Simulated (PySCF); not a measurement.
# SiF₄: NMR shifts at several levels of theory

How much do the NMR shifts of SiF₄ (`F[Si](F)(F)F`) depend on the level of theory, and what does each level cost?

Computed with PySCF 2.14.0, with density-fitted response routines of our own, on a single molecule in the gas phase. Atoms count from 0, in the outputs and in this text.

## (1) The molecule as given

5 atoms, charge 0, multiplicity 1; geometry from: GFN2-xTB. The atoms were then displaced at random by about 0.01 Å, so the start is not that level's minimum.

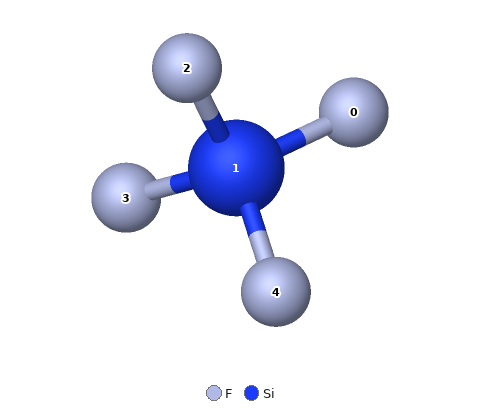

The starting geometry (fluorine light blue, silicon blue), atoms numbered; sticks join atoms by distance.

## (2) Geometry optimisation at PBE0-D3(BJ)/def2-SVP

The job: settings as JSON, then the geometry in Å.

```
{"job": {"xc": "PBE0", "basis": "def2-SVP", "d3": "d3bj", "grid": 1, "shake": 0.01, "kind": "geom"}, "charge": 0, "multiplicity": 1}
F     -1.234910    -0.053180    -0.932600
Si    -0.003890    -0.003890    -0.005640
F      1.269990    -0.259880    -0.863970
F      0.140160     1.403050     0.686350
F     -0.137790    -1.120060     1.077970
```

Launch:

```console
OMP_NUM_THREADS=1 python probes_run.py task.json out
```

The driver reads the jobs from task.json and runs them one after another.

What it wrote:

```text
step   0  E = -688.20164458  max force = 0.033930
step   1  E = -688.20480567  max force = 0.004297
step   2  E = -688.20486908  max force = 0.001413
step   3  E = -688.20489146  max force = 0.000328
step   4  E = -688.20492081  max force = 0.001578
step   5  E = -688.20499679  max force = 0.004415
step   6  E = -688.20503962  max force = 0.003207
step   7  E = -688.20510762  max force = 0.000627
step   8  E = -688.20512320  max force = 0.001413
step   9  E = -688.20513536  max force = 0.000558
step  10  E = -688.20514680  max force = 0.000141
optimisation converged
```

It took 29 s on 1 thread of Arm Neoverse N1, shared host; peak memory 0.32 GiB.

The steps of the relaxation:

```
step  energy from step 0 (eV)  largest force component (eV/Å)
   0                   0.0000                          1.7448
   1                  -0.0860                          0.2210
   2                  -0.0877                          0.0727
   3                  -0.0884                          0.0169
   4                  -0.0892                          0.0811
   5                  -0.0912                          0.2270
   6                  -0.0924                          0.1649
   7                  -0.0942                          0.0322
   8                  -0.0947                          0.0727
   9                  -0.0950                          0.0287
  10                  -0.0953                          0.0073
```

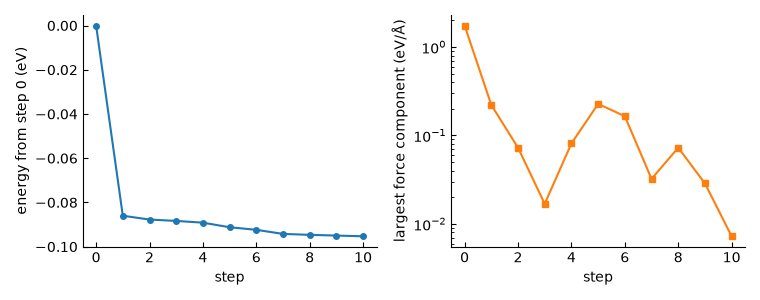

Energy and force, step by step.

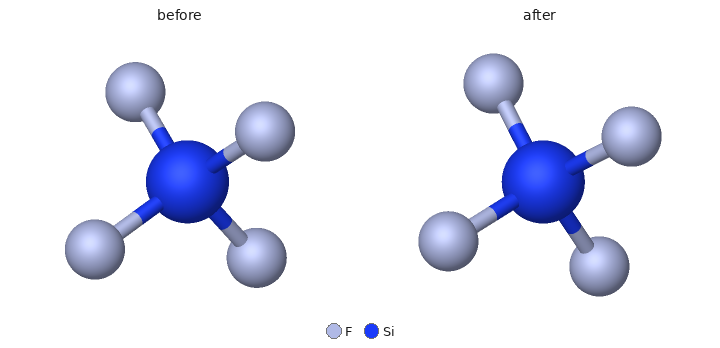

Before and after, at one scale.

Close pairs (by a distance rule), those that changed most:

```
  bond  before (Å)  after (Å)  change (Å)
F0–Si1       1.542      1.586      +0.044
Si1–F2       1.557      1.586      +0.029
Si1–F4       1.561      1.586      +0.025
Si1–F3       1.575      1.586      +0.012
```

The next job starts from the end point, and lists it.

```
                         at the end point                value
  point group (found at 0.08 Å tolerance)                   Td
rotational constants (GHz, main isotopes)  3.971, 3.968, 3.956
                        dipole moment (D)                 0.01
```

## (3) NMR shieldings: PBE0/pcSseg-2

The job: settings as JSON, then the geometry in Å.

```
{"job": {"kind": "nmr", "xc": "PBE0", "basis": "pcSseg-2", "pop": false}, "charge": 0, "multiplicity": 1}
F     -1.292355     0.078328    -0.909073
Si     0.002077     0.027383     0.005938
F      1.249323    -0.430203    -0.860640
F      0.279121     1.467820     0.609970
F     -0.229731    -1.009551     1.183407
```

With the program's defaults for keys left out, this is: GIAO PBE0/pcSseg-2 NMR shielding, non-relativistic, gas phase.

What it wrote:

```text
coarse grid: 5968 points
cycle   1  E = -688.7034939894  dE =  5.040e-01  |g| = 9.648e-01  |ddm| = 1.970e+00
cycle   2  E = -688.5653392459  dE =  1.382e-01  |g| = 1.407e+00  |ddm| = 9.814e-01
cycle   3  E = -688.8400461351  dE = -2.747e-01  |g| = 2.332e-02  |ddm| = 5.750e-01
cycle   4  E = -688.8401019096  dE = -5.577e-05  |g| = 8.741e-03  |ddm| = 1.719e-02
cycle   5  E = -688.8401105700  dE = -8.660e-06  |g| = 4.792e-04  |ddm| = 4.243e-03
final grid: 58344 points
cycle   6  E = -688.8378748419  dE = -5.352e-05  |g| = 2.263e-03  |ddm| = 1.133e-02
cycle   7  E = -688.8378746835  dE =  1.583e-07  |g| = 2.182e-03  |ddm| = 1.312e-03
cycle   8  E = -688.8378752834  dE = -5.998e-07  |g| = 5.525e-04  |ddm| = 9.382e-04
cycle   9  E = -688.8378753226  dE = -3.925e-08  |g| = 7.511e-05  |ddm| = 1.900e-04
cycle  10  E = -688.8378753230  dE = -3.495e-10  |g| = 5.095e-05  |ddm| = 4.124e-05
cycle  11  E = -688.8378753233  dE = -3.481e-10  |g| = 1.960e-06  |ddm| = 1.756e-05
converged SCF energy = -688.8378753233

GIAO shielding tensors (ppm)
atom      isotropic    diamagn.    paramagn.     s11        s22        s33       span
  0 F      342.302     465.503    -123.200    302.541    302.592    421.774    119.233
  1 Si     450.100     873.615    -423.516    449.857    450.174    450.268      0.411
  2 F      342.299     465.508    -123.209    302.514    302.546    421.838    119.324
  3 F      342.303     465.441    -123.138    302.491    302.509    421.909    119.418
  4 F      342.299     465.522    -123.222    302.538    302.603    421.757    119.219
```

Run time: 18 s. Hardware: 1 thread of Arm Neoverse N1, shared host; peak memory 0.86 GiB.

Shifts follow as δ = σ(reference) − σ, with reference shieldings (ppm) from runs at the same level and on the same kind of geometry: 29Si TMS 341.3, 19F CFCl3 175.8. The references are single molecules in the gas phase, so shifts against H2O, NH3, PH3, H3PO4 or CFCl3 are not on the usual liquid scales and can be off by tens of ppm. Atoms listed in one row are averaged.

```
         atoms            environment  σ (ppm)  δ (ppm)
F0, F2, F3, F4  fluorine bonded to Si    342.3   -166.5
           Si1  silicon bonded to 4 F    450.1   -108.8
```

## (4) Nuclear shieldings: mPW1PW91/pcSseg-2

The job: settings as JSON, then the geometry in Å.

```
{"job": {"kind": "nmr", "xc": "mPW1PW91", "basis": "pcSseg-2", "pop": false}, "charge": 0, "multiplicity": 1}
F     -1.292355     0.078328    -0.909073
Si     0.002077     0.027383     0.005938
F      1.249323    -0.430203    -0.860640
F      0.279121     1.467820     0.609970
F     -0.229731    -1.009551     1.183407
```

With the program's defaults for keys left out, this is: GIAO mPW1PW91/pcSseg-2 NMR shielding, non-relativistic, gas phase.

What it wrote:

```text
coarse grid: 5968 points
cycle   1  E = -689.1095570607  dE =  5.062e-01  |g| = 9.929e-01  |ddm| = 1.972e+00
cycle   2  E = -688.9633281054  dE =  1.462e-01  |g| = 1.448e+00  |ddm| = 9.976e-01
cycle   3  E = -689.2531312588  dE = -2.898e-01  |g| = 2.133e-02  |ddm| = 5.878e-01
cycle   4  E = -689.2531778371  dE = -4.658e-05  |g| = 8.515e-03  |ddm| = 1.564e-02
cycle   5  E = -689.2531859217  dE = -8.085e-06  |g| = 5.810e-04  |ddm| = 4.110e-03
final grid: 58344 points
cycle   6  E = -689.2477974901  dE = -4.628e-05  |g| = 1.913e-03  |ddm| = 1.027e-02
cycle   7  E = -689.2477973629  dE =  1.272e-07  |g| = 1.933e-03  |ddm| = 1.245e-03
cycle   8  E = -689.2477978457  dE = -4.828e-07  |g| = 4.400e-04  |ddm| = 8.251e-04
cycle   9  E = -689.2477978707  dE = -2.497e-08  |g| = 7.035e-05  |ddm| = 1.516e-04
cycle  10  E = -689.2477978711  dE = -4.668e-10  |g| = 4.072e-05  |ddm| = 4.078e-05
cycle  11  E = -689.2477978714  dE = -2.174e-10  |g| = 2.349e-06  |ddm| = 1.389e-05
converged SCF energy = -689.2477978714

GIAO shielding tensors (ppm)
atom      isotropic    diamagn.    paramagn.     s11        s22        s33       span
  0 F      342.744     465.627    -122.882    302.933    302.985    422.315    119.383
  1 Si     450.255     873.683    -423.427    450.014    450.329    450.424      0.410
  2 F      342.741     465.633    -122.892    302.905    302.937    422.380    119.475
  3 F      342.744     465.565    -122.821    302.881    302.900    422.451    119.570
  4 F      342.742     465.645    -122.904    302.929    302.996    422.299    119.370
```

It took 18 s on 1 thread of Arm Neoverse N1, shared host; peak memory 0.87 GiB.

Key values: δ F0 -165.6, Si1 -110.2 ppm (means over like atoms).

## (5) Nuclear shieldings: WP04/pcSseg-2

The job: settings as JSON, then the geometry in Å.

```
{"job": {"kind": "nmr", "xc": "WP04", "basis": "pcSseg-2", "pop": false}, "charge": 0, "multiplicity": 1}
F     -1.292355     0.078328    -0.909073
Si     0.002077     0.027383     0.005938
F      1.249323    -0.430203    -0.860640
F      0.279121     1.467820     0.609970
F     -0.229731    -1.009551     1.183407
```

Method: GIAO WP04/pcSseg-2 NMR shielding, non-relativistic, gas phase.

What it wrote:

```text
coarse grid: 5968 points
cycle   1  E = -698.7912645516  dE =  6.358e-01  |g| = 1.594e+00  |ddm| = 1.997e+00
cycle   2  E = -698.2030964078  dE =  5.882e-01  |g| = 2.578e+00  |ddm| = 1.604e+00
cycle   3  E = -699.1375463584  dE = -9.344e-01  |g| = 7.403e-02  |ddm| = 1.085e+00
cycle   4  E = -699.1383070851  dE = -7.607e-04  |g| = 1.965e-02  |ddm| = 5.739e-02
cycle   5  E = -699.1383479354  dE = -4.085e-05  |g| = 3.437e-03  |ddm| = 1.141e-02
cycle   6  E = -699.1383490319  dE = -1.097e-06  |g| = 1.771e-03  |ddm| = 1.379e-03
final grid: 58344 points
cycle   7  E = -699.1248311139  dE = -7.085e-05  |g| = 3.519e-03  |ddm| = 1.487e-02
cycle   8  E = -699.1248291747  dE =  1.939e-06  |g| = 5.001e-03  |ddm| = 2.850e-03
cycle   9  E = -699.1248325373  dE = -3.363e-06  |g| = 5.307e-04  |ddm| = 1.832e-03
cycle  10  E = -699.1248325673  dE = -2.999e-08  |g| = 1.017e-04  |ddm| = 1.713e-04
cycle  11  E = -699.1248325679  dE = -5.957e-10  |g| = 6.581e-05  |ddm| = 5.818e-05
cycle  12  E = -699.1248325685  dE = -5.823e-10  |g| = 3.690e-06  |ddm| = 2.513e-05
converged SCF energy = -699.1248325685

GIAO shielding tensors (ppm)
atom      isotropic    diamagn.    paramagn.     s11        s22        s33       span
  0 F      351.731     468.692    -116.960    311.478    311.531    432.185    120.707
  1 Si     460.346     874.998    -414.652    460.109    460.419    460.508      0.399
  2 F      351.718     468.700    -116.982    311.432    311.479    432.242    120.810
  3 F      351.702     468.631    -116.929    311.394    311.410    432.303    120.908
  4 F      351.731     468.707    -116.977    311.483    311.538    432.171    120.688
```

Wall time 18 s (1 thread of Arm Neoverse N1, shared host); peak memory 0.87 GiB.

In short: δ F0 -174.4, Si1 -132.3 ppm (means over like atoms).

## (6) Nuclear shieldings: B97-2/pcSseg-2

The job: settings as JSON, then the geometry in Å.

```
{"job": {"kind": "nmr", "xc": "B97-2", "basis": "pcSseg-2", "pop": false}, "charge": 0, "multiplicity": 1}
F     -1.292355     0.078328    -0.909073
Si     0.002077     0.027383     0.005938
F      1.249323    -0.430203    -0.860640
F      0.279121     1.467820     0.609970
F     -0.229731    -1.009551     1.183407
```

Level: GIAO B97-2/pcSseg-2 NMR shielding, non-relativistic, gas phase.

What it wrote:

```text
coarse grid: 5968 points
cycle   1  E = -689.0798059689  dE =  5.167e-01  |g| = 1.040e+00  |ddm| = 1.976e+00
cycle   2  E = -688.9010499089  dE =  1.788e-01  |g| = 1.551e+00  |ddm| = 1.041e+00
cycle   3  E = -689.2367998791  dE = -3.357e-01  |g| = 1.633e-02  |ddm| = 6.274e-01
cycle   4  E = -689.2368279145  dE = -2.804e-05  |g| = 7.153e-03  |ddm| = 1.187e-02
cycle   5  E = -689.2368334505  dE = -5.536e-06  |g| = 9.249e-04  |ddm| = 3.371e-03
final grid: 58344 points
cycle   6  E = -689.2267021407  dE = -6.186e-05  |g| = 1.412e-02  |ddm| = 1.399e-02
cycle   7  E = -689.2266795204  dE =  2.262e-05  |g| = 1.880e-02  |ddm| = 1.069e-02
cycle   8  E = -689.2267265813  dE = -4.706e-05  |g| = 9.794e-04  |ddm| = 6.779e-03
cycle   9  E = -689.2267266638  dE = -8.251e-08  |g| = 1.147e-04  |ddm| = 4.037e-04
cycle  10  E = -689.2267266646  dE = -7.535e-10  |g| = 8.435e-05  |ddm| = 6.590e-05
cycle  11  E = -689.2267266656  dE = -9.798e-10  |g| = 9.174e-06  |ddm| = 3.037e-05
converged SCF energy = -689.2267266656

GIAO shielding tensors (ppm)
atom      isotropic    diamagn.    paramagn.     s11        s22        s33       span
  0 F      346.473     465.972    -119.499    307.544    307.595    424.280    116.736
  1 Si     458.987     873.796    -414.809    458.746    459.061    459.154      0.409
  2 F      346.469     465.979    -119.510    307.516    307.549    424.342    116.827
  3 F      346.470     465.910    -119.441    307.490    307.508    424.411    116.920
  4 F      346.470     465.990    -119.520    307.541    307.605    424.264    116.723
```

Run time: 18 s. Hardware: 1 thread of Arm Neoverse N1, shared host; peak memory 0.87 GiB.

This run: δ F0 -169.1, Si1 -111.4 ppm (means over like atoms).

## (7) NMR shieldings: BHandHLYP/pcSseg-2

The job: settings as JSON, then the geometry in Å.

```
{"job": {"kind": "nmr", "xc": "BHandHLYP", "basis": "pcSseg-2", "pop": false}, "charge": 0, "multiplicity": 1}
F     -1.292355     0.078328    -0.909073
Si     0.002077     0.027383     0.005938
F      1.249323    -0.430203    -0.860640
F      0.279121     1.467820     0.609970
F     -0.229731    -1.009551     1.183407
```

With the program's defaults for keys left out, this is: GIAO BHandHLYP/pcSseg-2 NMR shielding, non-relativistic, gas phase.

What it wrote:

```text
coarse grid: 5968 points
cycle   1  E = -689.0777058956  dE =  4.366e-01  |g| = 9.427e-01  |ddm| = 1.932e+00
cycle   2  E = -689.0598515151  dE =  1.785e-02  |g| = 1.057e+00  |ddm| = 8.243e-01
cycle   3  E = -689.2109202520  dE = -1.511e-01  |g| = 3.256e-02  |ddm| = 4.170e-01
cycle   4  E = -689.2110789181  dE = -1.587e-04  |g| = 8.663e-03  |ddm| = 2.533e-02
cycle   5  E = -689.2110898770  dE = -1.096e-05  |g| = 7.820e-04  |ddm| = 4.814e-03
cycle   6  E = -689.2110899682  dE = -9.113e-08  |g| = 1.542e-04  |ddm| = 4.519e-04
final grid: 58344 points
cycle   7  E = -689.2035134884  dE = -1.541e-05  |g| = 1.500e-03  |ddm| = 7.205e-03
cycle   8  E = -689.2035135260  dE = -3.756e-08  |g| = 1.347e-03  |ddm| = 9.090e-04
cycle   9  E = -689.2035137494  dE = -2.235e-07  |g| = 1.544e-04  |ddm| = 5.043e-04
cycle  10  E = -689.2035137528  dE = -3.311e-09  |g| = 2.542e-05  |ddm| = 5.940e-05
cycle  11  E = -689.2035137528  dE = -7.185e-11  |g| = 6.926e-06  |ddm| = 9.985e-06
converged SCF energy = -689.2035137528

GIAO shielding tensors (ppm)
atom      isotropic    diamagn.    paramagn.     s11        s22        s33       span
  0 F      353.951     466.013    -112.062    316.340    316.397    429.116    112.775
  1 Si     465.853     871.955    -406.102    465.613    465.926    466.022      0.409
  2 F      353.949     466.021    -112.072    316.315    316.356    429.177    112.861
  3 F      353.948     465.955    -112.007    316.290    316.309    429.244    112.953
  4 F      353.947     466.029    -112.082    316.339    316.403    429.101    112.762
```

Run time: 18 s. Hardware: 1 thread of Arm Neoverse N1, shared host; peak memory 0.87 GiB.

This run: δ F0 -151.9, Si1 -120.1 ppm (means over like atoms).

(Part 1 of 2 ends here.)
